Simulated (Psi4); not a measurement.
# C2H2NO (SMILES N=C[C]=O): U-wB97X-V/6-311+G(d,p)

Aim: the energy change on altering one bond length of C2H2NO at U-wB97X-V/6-311+G**, from 2 runs. 

The calculation is run with Psi4 1.11.

### 1 The system as given

C2H2NO has 6 atoms, charge 0, and is taken as a doublet. SMILES: `N=C[C]=O`. Geometry: relaxed at GFN2-xTB.

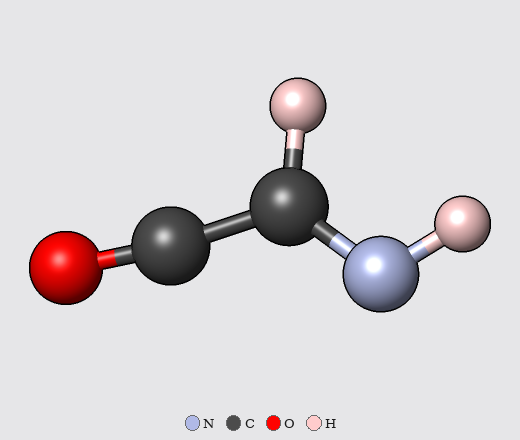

Viewed from a chosen angle; nitrogen light blue, carbon dark grey, oxygen red, hydrogen pink.

### 2 A single-point energy at U-wB97X-V/6-311+G(d,p)

c2h2no.xyz

```xyz
6
C2H2NO
N     -0.563700     0.543180    -1.070720
C     -0.102090     0.136940     0.084740
C      0.750150    -0.876020     0.298290
O      1.477140    -1.724690     0.618240
H     -1.198900     1.330750    -0.986410
H     -0.362610     0.589830     1.055870
```

c2h2no.py

```python
import psi4

psi4.set_memory(1600000000)
psi4.set_num_threads(1)
psi4.set_output_file('output.dat', False)

with open('c2h2no.xyz') as f:
    atoms = ''.join(f.readlines()[2:])
m = psi4.geometry('0 2\n' + atoms + 'symmetry c1')

options = {'basis': '6-311+G**', 'reference': 'uks', 'puream': True, 'e_convergence': 1e-09, 'd_convergence': 1e-08, 'scf_type': 'pk', 'dft_radial_points': 99, 'dft_spherical_points': 590, 'maxiter': 200}
psi4.set_options(options)

result, w = psi4.energy("wb97x-v", return_wfn=True)
print('E =', round(result, 9))
```

Command:

```sh
python c2h2no.py
```

output.dat:

```text
Psi4 1.11 release

   => Loading Basis Set <=

    Name: 6-311+G**
    Role: ORBITAL
    Keyword: BASIS

         ---------------------------------------------------------
                                   SCF
                              UKS Reference
                        1 Threads,   1525 MiB Core
         ---------------------------------------------------------

  ==> Geometry <==

    Molecular point group: c1
    Full point group: C1

    Geometry (in Angstrom), charge = 0, multiplicity = 2:

[... 148 lines left out ...]
   @UKS iter   1:  -207.09946403974988   -6.35691e-01   6.59572e-03 DIIS/ADIIS
[... 4 lines left out ...]
   @UKS iter   6:  -207.29153272449210   -3.08090e-04   8.26928e-05 DIIS
[... 4 lines left out ...]
   @UKS iter  11:  -207.29173200500051   -2.98084e-07   7.85894e-07 DIIS
[... 4 lines left out ...]
   @UKS iter  16:  -207.29173202950770   -4.06430e-12   5.95649e-09 DIIS
[... 12 lines left out ...]
   @S   Expected:                5.000000000E-01
[... 50 lines left out ...]
    One-Electron Energy =                -470.7148363925828676
[... 4 lines left out ...]
    Total Energy =                       -207.2917320295076991
[... 1 line left out ...]
  UHF NO Occupations:
  HONO-2 :   13  A 1.9996809
  HONO-1 :   14  A 1.9897993
  HONO-0 :   15  A 1.0000000
  LUNO+0 :   16  A 0.0102007
  LUNO+1 :   17  A 0.0003191
  LUNO+2 :   18  A 0.0002027
  LUNO+3 :   19  A 0.0001441

Computation Completed

Properties will be evaluated at   0.000000,   0.000000,   0.000000 [a0]

Properties computed using the SCF density matrix

 Multipole Moments:

 ------------------------------------------------------------------------------------
     Multipole            Electronic (a.u.)      Nuclear  (a.u.)        Total (a.u.)
 ------------------------------------------------------------------------------------

 L = 1.  Multiply by 2.5417464519 to convert [e a0] to [Debye]
 Dipole X            :          1.8899022           -2.1901451           -0.3002429
 Dipole Y            :         -2.2132218            2.6924041            0.4791823
 Dipole Z            :          0.7264356            0.0858836            0.8123193
 Magnitude           :                                                    0.9897596

 ------------------------------------------------------------------------------------

	total time  =        123 seconds =       2.05 minutes
```

Standard output:

```text
E = -207.29173203
```

Wall time 2.1 min (1 thread of Intel Xeon Platinum 8488C (Sapphire Rapids), shared host); peak memory 0.8 GiB.

### 3 The distorted shape at the same level

input.json

```json
{
  "schema_name": "qcschema_input",
  "schema_version": 1,
  "molecule": {
    "schema_name": "qcschema_molecule",
    "schema_version": 2,
    "symbols": ["N", "C", "C", "O", "H", "H"],
    "geometry": [-1.27126979, 1.26697633, -2.11404228, -0.39895331, 0.49929399, 0.06946066, 1.21154688, -1.41492299, 0.47301168, 2.79139005, -3.25919175, 1.16830428, -2.47162382, 2.75526793, -1.95471948, -0.89126476, 1.35513205, 1.90463039],
    "molecular_charge": 0,
    "molecular_multiplicity": 2,
    "fix_symmetry": "c1"
  },
  "driver": "energy",
  "model": {
    "method": "wb97x-v",
    "basis": "6-311+G**"
  },
  "keywords": {
    "reference": "uks",
    "puream": true,
    "e_convergence": 1e-09,
    "d_convergence": 1e-08,
    "scf_type": "pk",
    "dft_radial_points": 99,
    "dft_spherical_points": 590,
    "maxiter": 200
  }
}
```

Command:

```sh
psi4 --qcschema input.json -n 1 --memory 1600MB
```

stdout:

```text
Psi4 1.11 release

   => Loading Basis Set <=

    Name: 6-311+G**
    Role: ORBITAL
    Keyword: BASIS

         ---------------------------------------------------------
                                   SCF
                              UKS Reference
                        1 Threads,   1525 MiB Core
         ---------------------------------------------------------

  ==> Geometry <==

    Molecular point group: c1
    Full point group: C1

    Geometry (in Bohr), charge = 0, multiplicity = 2:

[... 92 lines left out ...]
    Weights Tolerance      =       1.00E-15
[... 57 lines left out ...]
   @UKS iter   3:  -207.24021871369152   -2.45042e-01   1.24475e-03 DIIS/ADIIS
[... 4 lines left out ...]
   @UKS iter   8:  -207.24925908830360   -6.11470e-05   1.82643e-05 DIIS
[... 4 lines left out ...]
   @UKS iter  13:  -207.24927121055038   -2.95845e-08   4.87429e-07 DIIS
[... 4 lines left out ...]
   @UKS iter  18:  -207.24927122796458   -8.41283e-12   6.73721e-09 DIIS
[... 12 lines left out ...]
   @S   Expected:                5.000000000E-01
[... 50 lines left out ...]
    One-Electron Energy =                -462.8345226002850268
[... 4 lines left out ...]
    Total Energy =                       -207.2492712279645843
[... 10 lines left out ...]
Computation Completed

Properties will be evaluated at   0.000000,   0.000000,   0.000000 [a0]

Properties computed using the SCF density matrix

 Multipole Moments:

 ------------------------------------------------------------------------------------
     Multipole            Electronic (a.u.)      Nuclear  (a.u.)        Total (a.u.)
 ------------------------------------------------------------------------------------

 L = 1.  Multiply by 2.5417464519 to convert [e a0] to [Debye]
 Dipole X            :          1.6085119           -2.2480530           -0.6395412
 Dipole Y            :         -1.8881039            2.7600041            0.8719003
 Dipole Z            :          0.5855743            0.0603982            0.6459725
 Magnitude           :                                                    1.2595648

 ------------------------------------------------------------------------------------

	total time  =        232 seconds =       3.87 minutes

    Psi4 run time: 0:03:52.39
```

The result, in JSON:

```text
{
 "driver": "energy",
 "model": {
  "method": "wb97x-v",
  "basis": "6-311+G**"
 },
 "success": true,
 "return_result": -207.24927122796458,
 "properties": {
  "calcinfo_nbasis": 100,
  "calcinfo_nmo": 100,
  "calcinfo_nalpha": 15,
  "calcinfo_nbeta": 14,
  "calcinfo_natom": 6,
  "nuclear_repulsion_energy": 92.15907351666183,
  "return_energy": -207.24927122796458,
  "scf_one_electron_energy": -462.834522600285,
  "scf_two_electron_energy": 182.16377474477238,
  "scf_vv10_energy": 0.11783258494355886,
  "scf_xc_energy": -18.855429474057303,
  "scf_dipole_moment": [-0.6395411719166681, 0.8719002767005266, 0.6459725242814919],
  "scf_total_energy": -207.24927122796458,
  "scf_iterations": 18
 }
}
```

Wall time 3.9 min (1 thread of Intel Xeon Platinum 8488C (Sapphire Rapids), shared host); peak memory 0.79 GiB.

### 4 Summary of results

Level: U-wB97X-V/6-311+G**.

| quantity | value |
| --- | --- |
| first shape: total energy | -207.29173 Eh |
| first shape: dipole moment | 2.52 D |
| first shape: HOMO energy (highest over α and β) | -8.09 eV |
| first shape: LUMO energy (lowest over α and β) | -0.14 eV |
| first shape: ⟨S²⟩ | 0.772 |
| distorted shape: total energy | -207.24927 Eh |
| distorted shape: dipole moment | 3.20 D |
| distorted shape: HOMO energy (highest over α and β) | -8.91 eV |
| distorted shape: LUMO energy (lowest over α and β) | -0.90 eV |
| distorted shape: ⟨S²⟩ | 0.780 |
| energy change with the C3–O4 bond stretched from 1.162 to 1.337 Å | 1.155 eV |

**Reading.** With the C3–O4 bond stretched from 1.162 to 1.337 Å the energy rises by 1.16 eV (27 kcal/mol). The first shape isn't relaxed at this level, so the change isn't measured from a minimum.
